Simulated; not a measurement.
# CsB2P3: one candidate of a structure search, part 2 of 3

The task: take a trial cell of CsB2P3 to zero force and stress.

DFT PBE, scalar-relativistic, plane waves, PAW.

### Step 3. A loose first relaxation

File input.yaml:

```yaml
crystal:
  lattice:
    - [3.06189644, 0.0, 0.0]
    - [-1.53094822, 2.6516801, 0.0]
    - [0.0, 0.0, 7.71918086]
  atoms:
    - { symbol: Cs, position: [0.0, 0.0, 0.5] }
    - { symbol: B, position: [0.66666667, 0.33333333, 0.06523702] }
    - { symbol: B, position: [0.33333333, 0.66666667, 0.93476298] }
    - { symbol: P, position: [0.0, 0.0, 0.0] }
    - { symbol: P, position: [0.33333333, 0.66666667, 0.13047404] }
    - { symbol: P, position: [0.66666667, 0.33333333, 0.86952596] }
basis:
  ecutwfc: 420
kpoints:
  mp_grid: { grid: [6, 6, 2] }
hamiltonian:
  xc: pbe
scf:
  occupations: { method: gaussian, width: 0.1 }
  lower_state_search: "off"
output:
  forces: true
  stress: true
  eigenvalues: true
relax:
  adjacent_minimum: "off"
  f_tol: 0.04
  max_steps: 70
  cell: { stress_tol: 0.4 }
```

The run is started by

```console
$ dft run input.yaml --threads 1 --pin off --max-ram 2048MiB --backend cpu --events-out ev --progress --plain --runs-dir out
```

Log:

```text
Warning: RAYON_NUM_THREADS=1 ignored (pool sized by the plan → 1); use --threads N
Engine: dft, x86_64-unknown-linux-gnu
Pseudopotentials: kind: paw
Pseudopotential: Cs, paw, valence charge 9, recommended cutoff 420 eV (normal), Cs.paw
Pseudopotential: B, paw, valence charge 3, recommended cutoff 420 eV (normal), B.paw
Pseudopotential: P, paw, valence charge 5, recommended cutoff 420 eV (normal), P.paw
Functional definition: PBE
  parameter kappa = 0.804
  parameter beta = 0.06672455060314922
  exchange = pbe_x(kappa = kappa, mu = beta*pi^2/3)
  correlation = pbe_c(beta = beta)
Crystal: 6 atoms, lattice volume = 62.673 Å³
Basis set: ecut = 420 eV, 1225 PW (Γ), exchange–correlation on 48×48×108 points (8 copies of the dense FFT grid, shifted against one another)
Bands: 21, of which v1, the nominal top of the filled ones, is band 15 counted from 1 (14 counted from 0)
Symmetry: 12 space group operations
Space group: P-3m1 (ITA 164), of the structure as read, at distance tolerance 4.0e-5 Å
k-points: 14 of 72
Non-local potential: Cs, projectors of the file, l = 0: 3, l = 1: 2, l = 2: 2, l = 3: 2
Non-local potential: B, projectors of the file, l = 0: 2, l = 1: 2, l = 2: 1
Non-local potential: P, projectors of the file, l = 0: 2, l = 1: 2, l = 2: 2
PAW form: soft (Blöchl's): semilocal exchange-correlation on the pseudo side does not see the compensation charge
PAW one-centre angular grid: Cs, 194 points (default); XC on 64 Gauss nodes
PAW one-centre angular grid: B, 110 points (default); XC on 64 Gauss nodes
PAW one-centre angular grid: P, 110 points (default); XC on 64 Gauss nodes
Initial density: superposition of atomic densities (neutral atoms: chi_scale 0, normalization atom), corrected by the library's trained network
Initial wavefunctions: pseudopotential atomic-orbital guess
Functional: x = pbe(κ = 0.804, μ = 0.2195149727645171), c = pbe(β = 0.06672455060314922)
SCF iter   1: F=—  HF=-8230.170952 eV  |F-HF|=—  |Δ(HF+E_count)|=         —  Δρ=9.76e-2  dr2=7.38e1  ethr=1.77e-3  ⟨swp⟩=11.5  Hψ=2221  notcnv=0
preconditioner: auto → Kerker (q_TF=auto, 2.413 Å⁻¹)  [metal: Δε(μ)=0.055 eV  Ē_g=12.151 eV  σ=0.100 eV  W_gap=0.29  n_scr=10 (ndim 8)  ℏωp=24.8 eV  f_vac=0.000  D(μ)=4.15/eV (n_scr^D=50)]
SCF iter   2: F=—  HF=-8226.155423 eV  |F-HF|=—  |Δ(HF+E_count)|=    4.02e0  Δρ=3.06e-2  dr2=4.66e0  ethr=1.77e-3  ⟨swp⟩=4.4  Hψ=793  notcnv=0  defer=22
preconditioner: auto → none  [insulator: Δε(μ)=0.174 eV  Ē_g=13.241 eV  σ=0.100 eV  W_gap=0.56  n_scr=10 (ndim 8)  ℏωp=25.4 eV  f_vac=0.000  D(μ)=1.30/eV (n_scr^D=4)  ε∞_Penn≈4.7]
SCF iter   3: F=—  HF=-8225.430633 eV  |F-HF|=—  |Δ(HF+E_count)|=   7.25e-1  Δρ=1.44e-2  dr2=1.44e0  ethr=1.77e-3  ⟨swp⟩=4.1  Hψ=729  notcnv=0  defer=14
SCF iter   4: F=—  HF=-8225.288869 eV  |F-HF|=—  |Δ(HF+E_count)|=   1.42e-1  Δρ=3.91e-3  dr2=5.88e-2  ethr=1.77e-3  ⟨swp⟩=2.8  Hψ=459  notcnv=0  defer=13
SCF iter   5: F=—  HF=-8225.280051 eV  |F-HF|=—  |Δ(HF+E_count)|=   8.82e-3  Δρ=1.17e-3  dr2=1.02e-3  ethr=1.96e-4  ⟨swp⟩=2.8  Hψ=428  notcnv=0  defer=10
SCF iter   6: F=—  HF=-8225.279827 eV  |F-HF|=—  |Δ(HF+E_count)|=   2.24e-4  Δρ=3.04e-4  dr2=8.38e-5  ethr=3.42e-6  ⟨swp⟩=2.4  Hψ=542  notcnv=0  defer=10
SCF iter   7: F=—  HF=-8225.279820 eV  |F-HF|=—  |Δ(HF+E_count)|=   7.64e-6  Δρ=7.42e-5  dr2=6.94e-6  ethr=2.79e-7  ⟨swp⟩=2.6  Hψ=531  notcnv=0  defer=10
SCF iter   8: F=—  HF=-8225.279818 eV  |F-HF|=—  |Δ(HF+E_count)|=   2.05e-6  Δρ=2.38e-5  dr2=2.29e-6  ethr=2.31e-8  ⟨swp⟩=2.1  Hψ=500  notcnv=0  defer=10
SCF iter   9: F=—  HF=-8225.279817 eV  |F-HF|=—  |Δ(HF+E_count)|=   2.84e-7  Δρ=8.45e-6  dr2=4.39e-7  ethr=7.65e-9  ⟨swp⟩=1.9  Hψ=382  notcnv=0  defer=10
SCF iter  10: F=-8225.279817 eV  HF=-8225.279817 eV  |F-HF|=1.60e-8  |Δ(HF+E_count)|=   5.45e-8  Δρ=2.40e-6  dr2=1.85e-8  ethr=3.33e-10  ⟨swp⟩=12.2  Hψ=1845  notcnv=0
SCF 1 converged in 10 iterations: F = -8225.279817 eV  dr2 = 1.85e-8
relax step   1: F+E_penalty+E_count = -8225.27981728 eV  Δ(F+E_penalty+E_count) = +0.000e0 eV  max|allowed force component| = 2.254e1 eV/Å  Δτ_max = 0.0000 Å  P = +167.523 GPa  Ω = 62.673 Å³  (10 SCF iters, dr2 threshold 1.00e-7 eV, accepted)
Crystal: 6 atoms, lattice volume = 70.308 Å³
Basis set: ecut = 420 eV, 1395 PW (Γ), exchange–correlation on 48×48×108 points (8 copies of the dense FFT grid, shifted against one another)
Initial density: handed on by an earlier stage of this run
Initial wavefunctions: those handed on with the density
iter 1 solved again at ethr=2.46e-3 eV; its pass at ethr=3.10e-3 eV (dr2=7.39e-1 eV) is discarded
SCF iter   1: F=—  HF=-8234.557459 eV  |F-HF|=—  |Δ(HF+E_count)|=         —  Δρ=2.45e-2  dr2=7.44e-1  ethr=2.46e-3  ⟨swp⟩=1.0  Hψ=2119  notcnv=0
preconditioner: auto → Kerker (q_TF=auto, 2.367 Å⁻¹)  [metal: Δε(μ)=0.067 eV  Ē_g=12.534 eV  σ=0.100 eV  W_gap=0.34  n_scr=10 (ndim 8)  ℏωp=24.1 eV  f_vac=0.000  D(μ)=3.59/eV (n_scr^D=36)]
SCF iter   2: F=—  HF=-8234.368054 eV  |F-HF|=—  |Δ(HF+E_count)|=   1.89e-1  Δρ=1.23e-2  dr2=2.04e-1  ethr=2.46e-3  ⟨swp⟩=2.3  Hψ=392  notcnv=0
SCF iter   3: F=—  HF=-8234.304845 eV  |F-HF|=—  |Δ(HF+E_count)|=   6.32e-2  Δρ=2.25e-3  dr2=1.48e-2  ethr=6.81e-4  ⟨swp⟩=2.3  Hψ=613  notcnv=0  defer=7
SCF iter   4: F=—  HF=-8234.302783 eV  |F-HF|=—  |Δ(HF+E_count)|=   2.06e-3  Δρ=1.11e-3  dr2=1.54e-3  ethr=4.93e-5  ⟨swp⟩=2.4  Hψ=505  notcnv=0  defer=7
SCF iter   5: F=—  HF=-8234.302360 eV  |F-HF|=—  |Δ(HF+E_count)|=   4.23e-4  Δρ=2.30e-4  dr2=1.12e-4  ethr=5.14e-6  ⟨swp⟩=2.2  Hψ=466  notcnv=0  defer=7
SCF iter   6: F=—  HF=-8234.302341 eV  |F-HF|=—  |Δ(HF+E_count)|=   1.96e-5  Δρ=6.90e-5  dr2=4.67e-6  ethr=3.73e-7  ⟨swp⟩=2.1  Hψ=470  notcnv=0  defer=7
SCF iter   7: F=-8234.302341 eV  HF=-8234.302341 eV  |F-HF|=1.15e-7  |Δ(HF+E_count)|=   2.52e-7  Δρ=1.93e-5  dr2=5.16e-7  ethr=2.00e-9  ⟨swp⟩=10.2  Hψ=1717  notcnv=0
SCF 2 converged in 7 iterations: F = -8234.302341 eV  dr2 = 5.16e-7
relax step   2: F+E_penalty+E_count = -8234.30234093 eV  Δ(F+E_penalty+E_count) = -9.023e0 eV  max|allowed force component| = 1.169e1 eV/Å  Δτ_max = 0.0582 Å  P = +98.317 GPa  Ω = 70.308 Å³  energy of the carried Pulay correction = -7.062e-3 eV  (7 SCF iters, dr2 threshold 6.00e-7 eV, accepted)
Crystal: 6 atoms, lattice volume = 78.537 Å³
Basis set: ecut = 420 eV, 1563 PW (Γ), exchange–correlation on 48×48×108 points (8 copies of the dense FFT grid, shifted against one another)
iter 1 solved again at ethr=2.18e-3 eV; its pass at ethr=3.10e-3 eV (dr2=6.54e-1 eV) is discarded
SCF iter   1: F=—  HF=-8239.987195 eV  |F-HF|=—  |Δ(HF+E_count)|=         —  Δρ=2.04e-2  dr2=6.58e-1  ethr=2.18e-3  ⟨swp⟩=1.0  Hψ=2013  notcnv=0
preconditioner: auto → Kerker (q_TF=auto, 2.324 Å⁻¹)  [metal: Δε(μ)=0.061 eV  Ē_g=11.004 eV  σ=0.100 eV  W_gap=0.33  n_scr=22 (ndim 8)  ℏωp=22.2 eV  f_vac=0.000  D(μ)=4.98/eV (n_scr^D=50)]
SCF iter   2: F=—  HF=-8239.841121 eV  |F-HF|=—  |Δ(HF+E_count)|=   1.46e-1  Δρ=9.98e-3  dr2=1.65e-1  ethr=2.18e-3  ⟨swp⟩=1.8  Hψ=326  notcnv=0
SCF iter   3: F=—  HF=-8239.793080 eV  |F-HF|=—  |Δ(HF+E_count)|=   4.80e-2  Δρ=1.88e-3  dr2=1.54e-2  ethr=5.50e-4  ⟨swp⟩=2.4  Hψ=546  notcnv=0  defer=1
SCF iter   4: F=—  HF=-8239.791328 eV  |F-HF|=—  |Δ(HF+E_count)|=   1.75e-3  Δρ=9.92e-4  dr2=5.10e-3  ethr=5.14e-5  ⟨swp⟩=1.1  Hψ=375  notcnv=0  defer=1
SCF iter   5: F=—  HF=-8239.790520 eV  |F-HF|=—  |Δ(HF+E_count)|=   8.08e-4  Δρ=3.40e-4  dr2=4.90e-4  ethr=1.70e-5  ⟨swp⟩=1.8  Hψ=354  notcnv=0  defer=1
SCF iter   6: F=—  HF=-8239.790437 eV  |F-HF|=—  |Δ(HF+E_count)|=   8.32e-5  Δρ=9.54e-5  dr2=8.65e-6  ethr=1.63e-6  ⟨swp⟩=2.3  Hψ=465  notcnv=0  defer=1
SCF iter   7: F=—  HF=-8239.790439 eV  |F-HF|=—  |Δ(HF+E_count)|=   2.00e-6  Δρ=2.68e-5  dr2=9.06e-7  ethr=2.88e-8  ⟨swp⟩=2.3  Hψ=488  notcnv=0  defer=1
SCF iter   8: F=-8239.790439 eV  HF=-8239.790439 eV  |F-HF|=8.76e-8  |Δ(HF+E_count)|=   3.62e-7  Δρ=6.24e-6  dr2=1.34e-7  ethr=2.00e-9  ⟨swp⟩=8.8  Hψ=1426  notcnv=0
SCF 3 converged in 8 iterations: F = -8239.790439 eV  dr2 = 1.34e-7
relax step   3: F+E_penalty+E_count = -8239.79043889 eV  Δ(F+E_penalty+E_count) = -5.488e0 eV  max|allowed force component| = 4.693e0 eV/Å  Δτ_max = 0.0518 Å  P = +54.584 GPa  Ω = 78.537 Å³  energy of the carried Pulay correction = -1.383e-2 eV  (8 SCF iters, dr2 threshold 6.00e-7 eV, accepted)
[... from here on, the SCF cycles and remarks between the steps are left out ...]
relax step   4: F+E_penalty+E_count = -8242.68675378 eV  Δ(F+E_penalty+E_count) = -2.896e0 eV  max|allowed force component| = 2.820e0 eV/Å  Δτ_max = 0.0552 Å  P = +29.735 GPa  Ω = 86.671 Å³  energy of the carried Pulay correction = -1.979e-2 eV  (7 SCF iters, dr2 threshold 6.00e-7 eV, accepted)
relax step   5: F+E_penalty+E_count = -8244.43098138 eV  Δ(F+E_penalty+E_count) = -1.744e0 eV  max|allowed force component| = 1.993e0 eV/Å  Δτ_max = 0.1338 Å  P = +17.693 GPa  Ω = 90.953 Å³  energy of the carried Pulay correction = -2.268e-2 eV  (7 SCF iters, dr2 threshold 6.00e-7 eV, accepted)
relax step   6: F+E_penalty+E_count = -8245.40537977 eV  Δ(F+E_penalty+E_count) = -9.744e-1 eV  max|allowed force component| = 7.910e-1 eV/Å  Δτ_max = 0.1234 Å  P = +7.040 GPa  Ω = 94.987 Å³  energy of the carried Pulay correction = -2.527e-2 eV  (6 SCF iters, dr2 threshold 6.00e-7 eV, accepted)
relax step   7: F+E_penalty+E_count = -8245.65475681 eV  Δ(F+E_penalty+E_count) = -2.494e-1 eV  max|allowed force component| = 2.410e-1 eV/Å  Δτ_max = 0.0747 Å  P = +3.339 GPa  Ω = 94.875 Å³  energy of the carried Pulay correction = -2.520e-2 eV  (6 SCF iters, dr2 threshold 6.00e-7 eV, accepted)
relax step   8: F+E_penalty+E_count = -8245.69544373 eV  Δ(F+E_penalty+E_count) = -4.069e-2 eV  max|allowed force component| = 2.530e-1 eV/Å  Δτ_max = 0.0279 Å  P = -1.221 GPa  Ω = 100.656 Å³  energy of the carried Pulay correction = -2.869e-2 eV  (6 SCF iters, dr2 threshold 6.00e-7 eV, accepted)
relax step   9: F+E_penalty+E_count = -8245.70331143 eV  Δ(F+E_penalty+E_count) = -7.868e-3 eV  max|allowed force component| = 1.229e-1 eV/Å  Δτ_max = 0.0201 Å  P = +0.212 GPa  Ω = 99.577 Å³  energy of the carried Pulay correction = -2.806e-2 eV  (6 SCF iters, dr2 threshold 6.00e-7 eV, accepted)
relax step  10: F+E_penalty+E_count = -8245.70492645 eV  Δ(F+E_penalty+E_count) = -1.615e-3 eV  max|allowed force component| = 9.710e-3 eV/Å  Δτ_max = 0.0068 Å  P = +0.022 GPa  Ω = 99.669 Å³  energy of the carried Pulay correction = -2.811e-2 eV  (5 SCF iters, dr2 threshold 6.00e-7 eV, accepted)
relax step  11: F+E_penalty+E_count = -8246.11737067 eV  Δ(F+E_penalty+E_count) = -4.124e-1 eV  max|allowed force component| = 4.148e-2 eV/Å  Δτ_max = 0.0000 Å  P = +2.795 GPa  Ω = 99.669 Å³  stress off target by 4.04e0 GPa  SCF on the basis re-selected at this cell (its energy is not comparable with the rows above)  (6 SCF iters)
relax step  12: F+E_penalty+E_count = -8246.16737796 eV  Δ(F+E_penalty+E_count) = -5.001e-2 eV  max|allowed force component| = 2.622e-2 eV/Å  Δτ_max = 0.0055 Å  P = +0.335 GPa  Ω = 103.379 Å³  energy of the carried Pulay correction = -1.425e-3 eV  (6 SCF iters, dr2 threshold 6.00e-7 eV, accepted)
relax step  13: F+E_penalty+E_count = -8246.16779690 eV  Δ(F+E_penalty+E_count) = -4.189e-4 eV  max|allowed force component| = 3.344e-3 eV/Å  Δτ_max = 0.0057 Å  P = +0.013 GPa  Ω = 104.001 Å³  energy of the carried Pulay correction = -1.725e-3 eV  (5 SCF iters, dr2 threshold 4.60e-7 eV, accepted)
Basis set: ecut = 420 eV, 2017 PW (Γ), exchange–correlation on 60×60×100 points (8 copies of the dense FFT grid, shifted against one another)
iter 1 solved again at ethr=3.62e-7 eV; its pass at ethr=3.10e-3 eV (dr2=1.09e-4 eV) is discarded
SCF iter   1: F=—  HF=-8246.169547 eV  |F-HF|=—  |Δ(HF+E_count)|=         —  Δρ=5.29e-5  dr2=4.14e-7  ethr=3.62e-7  ⟨swp⟩=3.1  Hψ=2481  notcnv=0
preconditioner: auto → Kerker (q_TF=auto, 2.218 Å⁻¹)  [metal: Δε(μ)=0.015 eV  Ē_g=9.380 eV  σ=0.100 eV  W_gap=0.08  n_scr=22 (ndim 8)  ℏωp=19.3 eV  f_vac=0.000  D(μ)=3.29/eV (n_scr^D=22)]
SCF iter   2: F=—  HF=-8246.169547 eV  |F-HF|=—  |Δ(HF+E_count)|=   1.23e-7  Δρ=2.86e-5  dr2=1.31e-7  ethr=1.38e-9  ⟨swp⟩=2.1  Hψ=510  notcnv=0
SCF iter   3: F=—  HF=-8246.169548 eV  |F-HF|=—  |Δ(HF+E_count)|=   8.74e-7  Δρ=2.92e-6  dr2=1.27e-8  ethr=4.36e-10  ⟨swp⟩=2.0  Hψ=495  notcnv=0
SCF iter   4: F=-8246.169548 eV  HF=-8246.169548 eV  |F-HF|=1.00e-9  |Δ(HF+E_count)|=   5.35e-9  Δρ=1.03e-6  dr2=3.59e-9  ethr=1.28e-11  ⟨swp⟩=6.1  Hψ=1296  notcnv=0
SCF 14 converged in 4 iterations: F = -8246.169548 eV  dr2 = 3.59e-9
relax step  14: F+E_penalty+E_count = -8246.16954801 eV  Δ(F+E_penalty+E_count) = -1.751e-3 eV  max|allowed force component| = 3.072e-3 eV/Å  Δτ_max = 0.0000 Å  P = +0.012 GPa  Ω = 104.001 Å³  stress off target by 4.32e-2 GPa  SCF on the basis re-selected at this cell (its energy is not comparable with the rows above)  (4 SCF iters)
basis re-selected at this cell: Δ(F+E_penalty+E_count) = -1.751e-3 eV, ΔP = -0.001 GPa vs the last step (what re-selecting the basis moved, of the pressure what is left beyond the Pulay correction that the steps carried, after the strain that the cell walked since its last selection, with what the two solves' SCF thresholds leave and, on support functions, any second-order correction that the steps lacked; it is no measure of the basis error at this ecutwfc). The dense FFT grid was sized anew with the basis: this SCF ran on 30×30×50 points, the steps before it on 27×27×50, so part of this shift can come from that change (see relax.cell in the input reference). This SCF's stress stands 4.32e-2 GPa from its target on what of the cell is left free (relax.cell.stress_tol is 4.00e-1 GPa) and its largest allowed force component is 3.07e-3 eV/Å (relax.f_tol is 4.00e-2 eV/Å): within both
SCF converged after 4 iterations
Free energy (F): -8246.169548 eV
Harris-Foulkes:  -8246.169548 eV  (|F-HF|=1.00e-9)
Internal energy: -8246.153091 eV  (E = F + TS)
E sigma→0 (E₀):  -8246.161319 eV
Entropy (-TS):   -0.016457 eV (-2.743 meV/atom)
Fermi energy:    9.306159 eV
--- Per-component energies (eV) ---
  E_band       = 39.849150
  E_kinetic    = 444.427100
  E_local      = -465.173618  (includes V_loc(G=0)·N_el)
  E_nonlocal   = 155.739566
  E_hartree    = 169.045140
  E_xc         = -422.857532
  E_vxc        = -385.276046  (∫ρ·V_xc dr)
  E_paw        = -6931.118582  (= ΣΔE_a)
  E_vpaw       = -47.957475  (= ΣTr[D̂ρ^β])
  E_aug_tail   = 0.000005  (compensation charges beyond the density's cutoff)
  E_ewald      = -1196.215169
  E_smearing   = -0.016457  (= −TS)
  E_closure    = 0.000000  (closes the sum)
  Σ components = -8246.169548   (vs F -8246.169548, Δ=0.00e0)
--- Forces (eV/Å), atoms counted from 1 ---
  atom   1  Cs     0.00000000     0.00000000     0.00000000
  atom   2  B     -0.00000000    -0.00000000     0.00307174
  atom   3  B      0.00000000     0.00000000    -0.00307174
  atom   4  P      0.00000000     0.00000000     0.00000000
  atom   5  P     -0.00000000    -0.00000000     0.00057230
  atom   6  P      0.00000000     0.00000000    -0.00057230
  max |Σ_I F_I| component: 3.70e-17 eV/Å
--- Stress (GPa, compression-positive) ---
       -0.003951       0.000000       0.000000
        0.000000      -0.003951       0.000000
        0.000000       0.000000       0.043171
  P = ⅓ Tr σ = 0.0118 GPa (0.118 kbar)
--- Band table (eV; the first three rows and the last of 14) ---
  k-point 0: bands = ["-13.3827", "-6.8350", "-2.4718", "0.3823", "0.3823", "0.5525", "2.6256", "3.5956", "4.2866", "4.2866", "4.2977", "4.7107", "4.7107", "8.0503", "8.0503", "8.4902", "8.9753", "10.7148", "10.7197", "10.7197", "10.7746"]
  k-point 1: bands = ["-13.3814", "-6.8856", "-1.8523", "-0.5356", "0.3861", "0.3861", "2.9192", "3.4452", "4.2972", "4.2972", "4.6725", "4.6725", "5.0941", "7.8422", "7.9754", "7.9754", "8.9384", "10.8022", "11.1017", "11.1017", "11.3463"]
  k-point 2: bands = ["-13.3390", "-6.5388", "-2.2902", "-0.1322", "0.2891", "0.2958", "1.2266", "2.4514", "3.0162", "3.8836", "5.7079", "6.1367", "6.4745", "7.5387", "7.5796", "8.0628", "9.6968", "10.6655", "11.3643", "11.7801", "12.4135"]
  k-point 13: bands = ["-13.1794", "-3.5162", "-3.5162", "-3.0491", "-0.7773", "-0.7773", "0.1211", "2.1770", "2.1770", "3.6178", "5.9141", "5.9141", "7.2846", "7.7107", "7.7107", "11.5670", "11.5682", "11.5682", "13.6027", "13.9254", "13.9254"]
--- Relaxed structure (12 steps of the walk, 12 accepted, 2 SCFs on fresh bases) ---
  F+E_penalty+E_count = -8246.16954801 eV   max|allowed force component| = 3.072e-3 eV/Å   (the final SCF, on the basis selected at the relaxed cell)
  cell:  # Å, volume = 104.0007 Å³
    - [4.058839975432157, 1.97943892111552e-34, 2.10315385368524e-34]
    - [-2.0294199877160786, 3.515058528620055, 9.233889418711593e-34]
    - [5.302146984253501e-34, 2.99415359110786e-33, 7.289568089606669]
  atoms:
    - { symbol: Cs, position: [-6.423499239043482e-34, -3.4051876872876963e-34, 0.5] }
    - { symbol: B, position: [0.6666666666666667, 0.33333333333333337, 0.11895999991843521] }
    - { symbol: B, position: [0.33333333333333337, 0.6666666666666667, 0.8810400000815649] }
    - { symbol: P, position: [-5.924242482943396e-34, -3.12904026884074e-34, -2.9027490486903502e-19] }
    - { symbol: P, position: [0.33333333333333337, 0.6666666666666667, 0.1485368656861192] }
    - { symbol: P, position: [0.6666666666666667, 0.33333333333333337, 0.851463134313881] }
```

Run time: 31 s. Hardware: 1 thread of Intel Xeon at 2.80GHz (Skylake/Cascade Lake), shared host; peak memory 0.45 GiB.

The steps of the relaxation:

| step | energy from step 1 (eV/cell) | largest force component (eV/Å) | pressure (GPa) | volume (Å³) |
| --- | --- | --- | --- | --- |
| 1 | 0.0000 | 22.5377 | 167.52 | 62.67 |
| 2 | -9.0225 | 11.6880 | 98.32 | 70.31 |
| 3 | -14.5106 | 4.6932 | 54.58 | 78.54 |
| 4 | -17.4069 | 2.8197 | 29.74 | 86.67 |
| 5 | -19.1512 | 1.9929 | 17.69 | 90.95 |
| 6 | -20.1256 | 0.7910 | 7.04 | 94.99 |
| 7 | -20.3749 | 0.2410 | 3.34 | 94.88 |
| 8 | -20.4156 | 0.2530 | -1.22 | 100.66 |
| 9 | -20.4235 | 0.1229 | 0.21 | 99.58 |
| 10 | -20.4251 | 0.0097 | 0.02 | 99.67 |
| 11 | -20.8376 | 0.0415 | 2.80 | 99.67 |
| 12 | -20.8876 | 0.0262 | 0.33 | 103.38 |
| 13 | -20.8880 | 0.0033 | 0.01 | 104.00 |
| 14 | -20.8897 | 0.0031 | 0.01 | 104.00 |

Step 1 is the start. Steps 11, 14 each repeat the geometry before them on a plane-wave basis chosen anew, so the energy can jump there without any move.

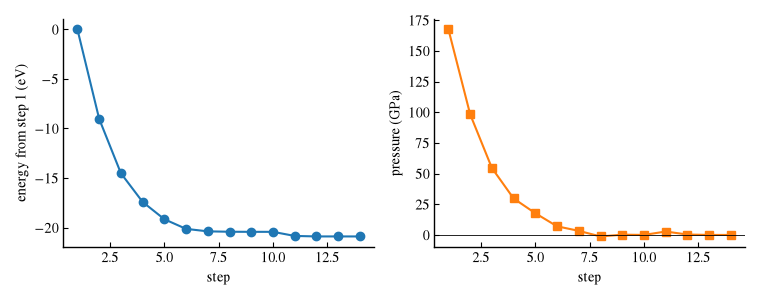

Energy and pressure along the relaxation.

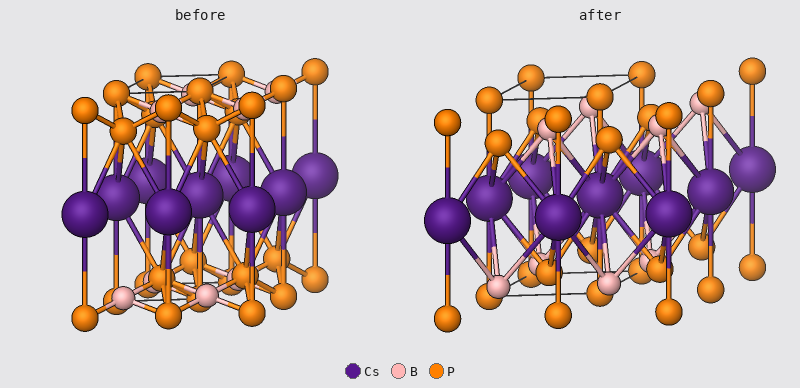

Before and after, at one scale.

|  | before | after | change |
| --- | --- | --- | --- |
| a (Å) | 3.062 | 4.059 | +32.6 % |
| b (Å) | 3.062 | 4.059 | +32.6 % |
| c (Å) | 7.719 | 7.290 | -5.6 % |
| volume (Å³/atom) | 10.45 | 17.33 | +65.9 % |
| shortest distance (Å) | 1.511 | 1.950 | +29.1 % |
| space group (0.01 Å) | P-3m1 | P-3m1 | same |

The run keeps the 12 symmetry operations of the start, so it could not have lowered the symmetry.

(Part 2 of 3 ends here.)
